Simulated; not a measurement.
A series of calculations on C$_{3}$H$_{5}$NO

Part 1: Relaxation

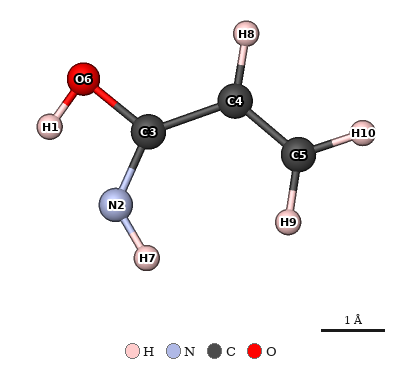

This is the input geometry for a relaxation of C3H5NO (started from a transition state, displaced along its imaginary mode). A ball-and-stick model, seen face on.

All numbers below come from RKS PBE0-D4/def2-TZVP.

The input:
```yaml
crystal:
  periodic: [false, false, false]
  atoms:
    - {symbol: H, position_ang: [-1.052636, -2.104506, -0.414854]}
    - {symbol: N, position_ang: [-0.669260, -0.751166, -1.265227]}
    - {symbol: C, position_ang: [-0.335147, -0.739200, -0.038910]}
    - {symbol: C, position_ang: [0.339141, 0.251839, 0.810252]}
    - {symbol: C, position_ang: [0.709161, 1.429253, 0.317139]}
    - {symbol: O, position_ang: [-0.742994, -1.927564, 0.442439]}
    - {symbol: H, position_ang: [-0.506111, -0.022262, -1.908181]}
    - {symbol: H, position_ang: [0.526600, -0.000400, 1.848916]}
    - {symbol: H, position_ang: [0.523926, 1.692361, -0.719722]}
    - {symbol: H, position_ang: [1.207220, 2.171745, 0.928148]}
basis:
  gaussian: {orbitals: def2-TZVP}
hamiltonian: {xc: pbe0, dispersion: d4}
relax: {f_tol: 0.005, max_steps: 200}
```

Run as
```bash
dft run in.yaml --threads 4 --pin off --events-out ev --progress --plain --max-ram 9574MiB
```

### Predict the outcome.

The energy falls by 0.855 eV in 22 accepted moves (27 points after the start). The largest force component goes from 4.1 to 0.0035 eV/Å. The line search rejected the trial steps at points 3, 7, 13, 15, 17 of the run, counted from 0. The forces were under the threshold at step 11 (counted from 0), but the run went on from there. H1 moves most after the best rigid fit: 0.48 Å. By element the largest moves are H 0.48 Å, O 0.18 Å, N 0.18 Å, C 0.14 Å. Near-neighbour distances that change, for instance: H1–O6 0.929 → 0.967 Å, N2–H7 0.986 → 1.015 Å, C3–C4 1.469 → 1.476 Å, N2–C3 1.271 → 1.265 Å. Among the angles between lasting bonds that change: H1–O6–C3 86.5° → 106.1°, N2–C3–O6 104.9° → 119.6°, C3–N2–H7 125.4° → 111.6°.

History of the run:

| step | E − E(0), eV | largest force component, eV/Å | note |
| --- | --- | --- | --- |
| 0 | 0.0000 | 4.0735 |  |
| 1 | -0.4507 | 1.3840 |  |
| 2 | -0.7093 | 2.1259 |  |
| 3 | -0.5706 | 3.1284 | rejected |
| 4 | -0.8291 | 0.6329 |  |
| 5 | -0.8346 | 0.6993 |  |
| 6 | -0.8528 | 0.1553 |  |
| 7 | -0.8526 | 0.1586 | rejected |
| 8 | -0.8537 | 0.0474 |  |
| 9 | -0.8538 | 0.0294 |  |
| 10 | -0.8539 | 0.0063 |  |
| 11 | -0.8539 | 0.0017 |  |
| 12 | -0.8539 | 0.0095 |  |
| 13 | -0.8539 | 0.0454 | rejected |
| 14 | -0.8540 | 0.0223 |  |
| 15 | -0.8535 | 0.1072 | rejected |
| 16 | -0.8540 | 0.0435 |  |
| 17 | -0.8537 | 0.0607 | rejected |
| 18 | -0.8542 | 0.0153 |  |
| 19 | -0.8543 | 0.0057 |  |
| 20 | -0.8544 | 0.0168 |  |
| 21 | -0.8544 | 0.0373 |  |
| 22 | -0.8545 | 0.0238 |  |
| 23 | -0.8545 | 0.0168 |  |
| 24 | -0.8545 | 0.0137 |  |
| 25 | -0.8545 | 0.0109 |  |
| 26 | -0.8545 | 0.0066 |  |
| 27 | -0.8545 | 0.0035 |  |

The structure at the end:

```xyz
10

H    -1.2465   -2.3822   -0.0697
N    -0.5910   -0.7116   -1.4187
C    -0.3606   -0.7476   -0.1754
C     0.3566    0.2203    0.6768
C     0.6524    1.4587    0.3088
O    -0.7956   -1.7939    0.5511
H    -0.1895    0.1144   -1.8499
H     0.6221   -0.1412    1.6646
H     0.3712    1.8537   -0.6622
H     1.1808    2.1295    0.9746
```

The end point in the same view:

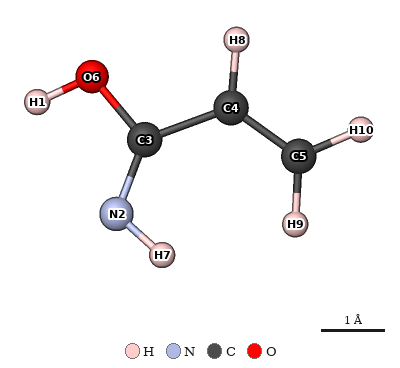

Part 2: Relaxation

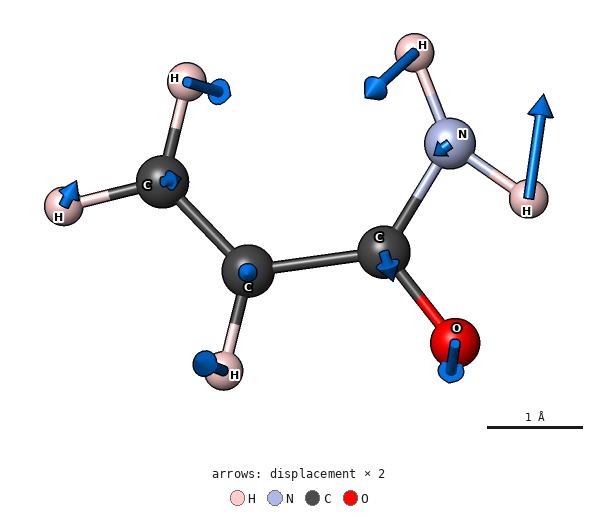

This is a relaxation of C$_{3}$H$_{5}$NO (started from a transition state, displaced along its imaginary mode). The starting structure is drawn; blue arrows show the displacements, 2 times their true length. The two geometries are superimposed by the best rigid fit.

The picture is a ball-and-stick view, seen at a tilt.

Method: RKS PBE0-D4/def2-TZVP.

The input:
```yaml
crystal:
  periodic: [false, false, false]
  atoms:
    - {symbol: H, position_ang: [-1.070242, -1.829329, -0.947741]}
    - {symbol: N, position_ang: [-0.708174, -0.893299, -1.166083]}
    - {symbol: C, position_ang: [-0.331604, -0.822685, 0.116929]}
    - {symbol: C, position_ang: [0.347726, 0.265113, 0.818985]}
    - {symbol: C, position_ang: [0.709259, 1.432833, 0.311649]}
    - {symbol: O, position_ang: [-0.641875, -1.858594, 0.702491]}
    - {symbol: H, position_ang: [-0.568667, -0.171680, -1.891477]}
    - {symbol: H, position_ang: [0.531390, 0.007049, 1.854259]}
    - {symbol: H, position_ang: [0.524573, 1.696108, -0.723488]}
    - {symbol: H, position_ang: [1.207513, 2.174584, 0.924475]}
basis:
  gaussian: {orbitals: def2-TZVP}
hamiltonian: {xc: pbe0, dispersion: d4}
relax: {f_tol: 0.005, max_steps: 200}
```

Run as
```bash
dft run in.yaml --threads 4 --pin off --events-out ev --progress --plain --max-ram 9574MiB
```

Question: Which element moves most?

Answer: Hydrogen: up to 0.57 Å, against 0.40 Å for oxygen.

Question: Describe the change and its energy.

Answer: The largest move after the best rigid fit is that of H1, 0.57 Å. By element the largest moves are H 0.57 Å, O 0.40 Å, C 0.18 Å, N 0.11 Å. Some distances before and after: N2–H7 1.033 → 1.003 Å, C3–C4 1.462 → 1.488 Å, H1–N2 1.027 → 1.006 Å, N2–C3 1.339 → 1.360 Å. Bond angles that change, for instance: H1–N2–C3 86.8° → 116.9°, H1–N2–H7 146.5° → 118.2°, N2–C3–O6 109.9° → 122.6°. Among other motions, groups turn about C3–C4 by about 20°. The energy falls by 1.049 eV in 21 geometry steps. Largest force component: 2.6 eV/Å at the start, 0.0036 eV/Å at the end.

Part 3: Reaction

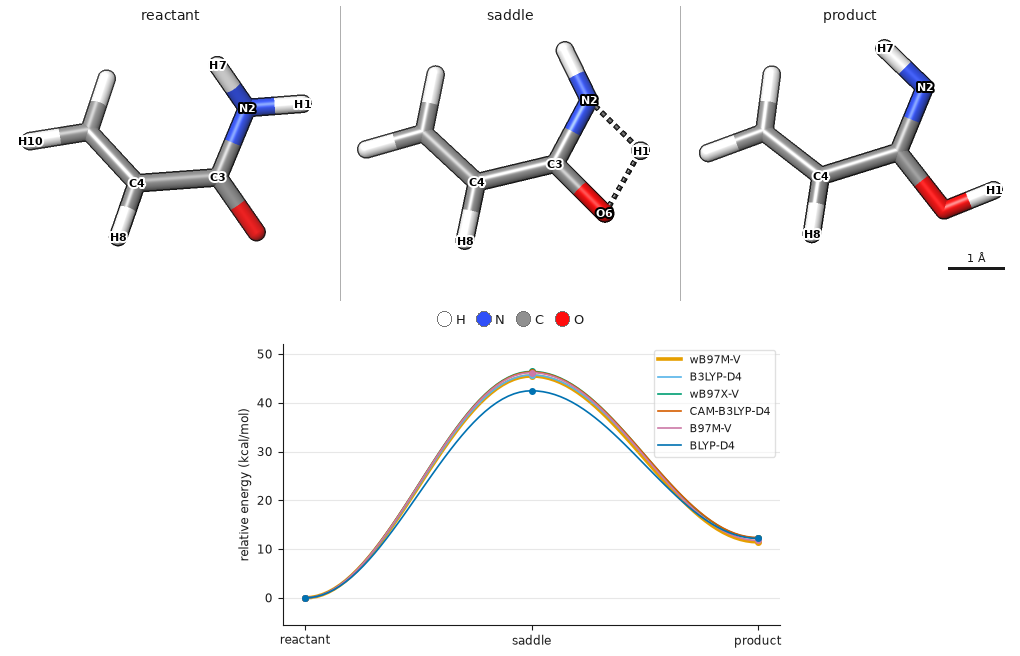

A reaction step of C3H5NO, with its energy diagram. The picture is a stick view, seen face on. Dashed sticks mark bonds that form or break.

Stationary points at PBE0-D4/def2-TZVP, single-point energies with wB97M-V, B3LYP-D4, wB97X-V, CAM-B3LYP-D4, B97M-V, BLYP-D4 (def2-TZVPP where no basis is named). The energies are electronic, without zero-point or thermal terms, and both ends are the minima reached downhill from the saddle, with any fragments still in contact.

What happens, and what does it cost?

From the reactant over the saddle to the product, a bond forms: H–O (2.47 → 1.31 → 0.97 Å). A bond breaks: H–N (1.01 → 1.32 → 2.25 Å). The saddle has one imaginary mode, 1924i cm⁻¹. With wB97M-V the barrier is 45.5 kcal/mol from the reactant and 34.0 kcal/mol from the product, and the product lies 11.5 kcal/mol above the reactant.

```csv
level,barrier from the reactant (kcal/mol),barrier from the product (kcal/mol),the product less the reactant (kcal/mol)
wB97M-V,45.5,34.0,11.5
B3LYP-D4,45.7,33.4,12.3
wB97X-V,46.4,34.2,12.3
CAM-B3LYP-D4,46.3,34.0,12.4
B97M-V,46.2,34.4,11.8
BLYP-D4,42.5,30.3,12.2
```

Time and hardware: 23 timed runs behind this (inputs of 10 atoms) needed 1.5 to 99 s of wall time each (median 5.5 s), on 4 threads of Arm Neoverse V1. For example: BLYP-D4/def2-TZVPP (3 runs), 1.5 to 1.6 s each; B3LYP-D4/def2-TZVPP (3 runs), 1.6 to 1.8 s each; wB97X-V/def2-TZVPP (3 runs), 5 to 5.5 s each; wB97M-V/def2-TZVPP (3 runs), 6 s each; PBE0-D4/def2-TZVP (2 runs), 51 to 63 s each; PBE0-D4/def2-TZVP vibrational analysis (3 runs), 97 to 99 s each. The times give a sense of scale, and aren't a controlled comparison. The hosts were shared with other jobs. The program was a development build.
